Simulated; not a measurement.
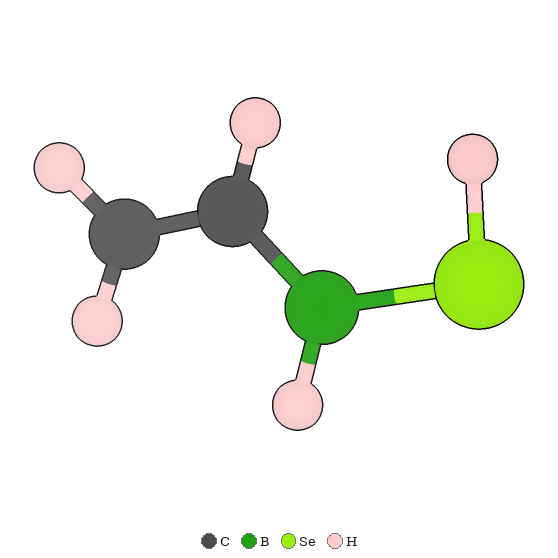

The structure as it stands in the input.

The calculation was set up as follows.

```yaml
crystal:
  periodic: [false, false, false]
  atoms:
    - {symbol: C, position_ang: [-1.324879, 0.885248, 0.292409]}
    - {symbol: C, position_ang: [-0.060103, 0.462199, 0.200303]}
    - {symbol: B, position_ang: [0.269694, -0.917314, -0.384376]}
    - {symbol: Se, position_ang: [2.045748, -1.613968, -0.562960]}
    - {symbol: H, position_ang: [-2.147803, 0.261791, -0.044290]}
    - {symbol: H, position_ang: [-1.588768, 1.856622, 0.701155]}
    - {symbol: H, position_ang: [0.727427, 1.126904, 0.552435]}
    - {symbol: H, position_ang: [-0.588851, -1.652893, -0.771388]}
    - {symbol: H, position_ang: [2.756133, -0.454889, -0.000586]}
basis:
  gaussian: {orbitals: def2-SVP}
hamiltonian: {xc: {name: r2SCAN}}
md: {timestep: 1 fs, n_steps: 20, ensemble: nvt_langevin, temperature: 500, initial_velocities: maxwell_boltzmann, friction: 0.01, seed: 953}
```

Command:

```sh
dft run in.yaml --threads 2 --pin off --events-out ev --progress --plain --max-ram 4352MiB
```

Result (its end):

```
mean field -68168.85917643 eV, -2505.1593682215 hartree, gradient 2.0e-5 eV, S^2 0.000000; 1 other end points of the search recorded, 0 dependent functions left out
the calculation of the forces begins
reference -68168.85918580 eV, -2505.1593685657 hartree; 28, 28 occupied and 71, 71 virtual orbitals, 1106 factors
md step    20: t =    20.00 fs  T =   285.7 K  F+E_penalty+E_count = -68168.85917643 eV  E_kin = 0.332352 eV  (29 SCF iters)
Total energy: -68168.85918580 eV, -2505.1593685657 hartree
Atom 0 at    -1.382801     0.886352     0.285428 Å, force    -1.514363    -0.480174    -0.517435 eV/Å
Atom 1 at    -0.092893     0.493266     0.227234 Å, force    -1.211802    -2.864591    -2.096380 eV/Å
Atom 2 at     0.284614    -0.949947    -0.531896 Å, force    -1.690670     1.665800     0.535071 eV/Å
Atom 3 at     2.053661    -1.645812    -0.548272 Å, force     0.247293    -0.280469    -0.080980 eV/Å
Atom 4 at    -2.279739     0.249038    -0.110936 Å, force     1.659857     0.957362     0.789474 eV/Å
Atom 5 at    -1.657379     1.888363     0.682772 Å, force     0.036472    -0.452125    -0.130473 eV/Å
Atom 6 at     0.615985     1.236132     0.483619 Å, force     1.316762     0.686694     0.671768 eV/Å
Atom 7 at    -0.635922    -1.593128    -1.169034 Å, force     1.230787     0.730007     0.867300 eV/Å
Atom 8 at     2.683465    -0.621782     0.306315 Å, force    -0.074336     0.037496    -0.038345 eV/Å
Dipole moment:     0.011206     0.231961     0.114827 e Å
```

The run converged.

Time and hardware: the run behind this (9 atoms in its input) needed 37 s of wall time on 2 threads of Intel Xeon Platinum 8488C. The host was shared, so the time is rough. The program was a development build.
